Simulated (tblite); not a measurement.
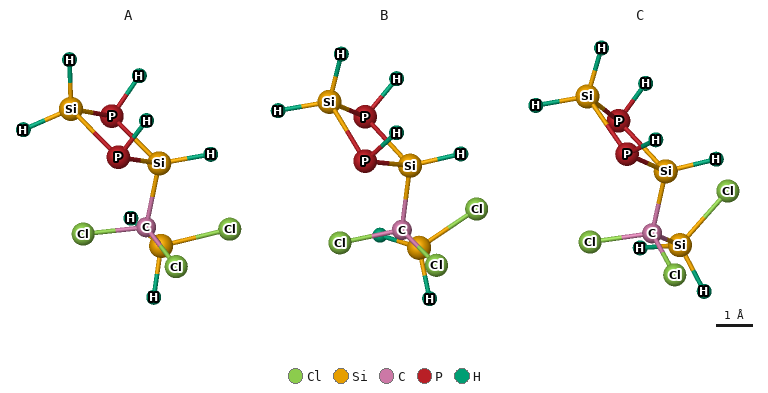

3 geometries from one relaxation of CH7Cl3P2Si3, in shuffled order. A ball-and-stick model, seen from a free direction.

Method: tblite, GFN2-xTB geometry optimisation, gas phase. 

Question: Put them in the order of the run, from the start to the converged end.

Answer: C, B, A. They are steps 0, 70, 140, at +93.4 kJ/mol, +3.22 kJ/mol relative to the last. The atom that moves furthest after the best rigid fit is a Cl atom (1.14 Å). By element the largest moves are Cl 1.14 Å, H 1.10 Å, Si 0.39 Å, P 0.25 Å, C 0.24 Å. Some distances before and after: Cl–Si 3.298 → 3.803 Å, Cl–Si 2.081 → 1.998 Å, P–Si 2.204 → 2.275 Å, H–P 1.450 → 1.382 Å. Among the angles between lasting bonds that change: Si–P–H 116.1° → 94.6°, Si–P–H 111.6° → 94.5°, Si–P–H 112.1° → 95.4°. Among other motions, torsion angles change about C–Si by about 40°, P–Si by about 20°, P–Si by about 20°. Over 140 geometry steps the energy falls by 93.4 kJ/mol.

The GFN2-xTB geometry optimisation behind this (16 atoms in its input) took 4.5 s (wall time) on one thread of Arm Neoverse N1, with a peak memory of 0.18 GiB. The host was shared, so the time is rough.
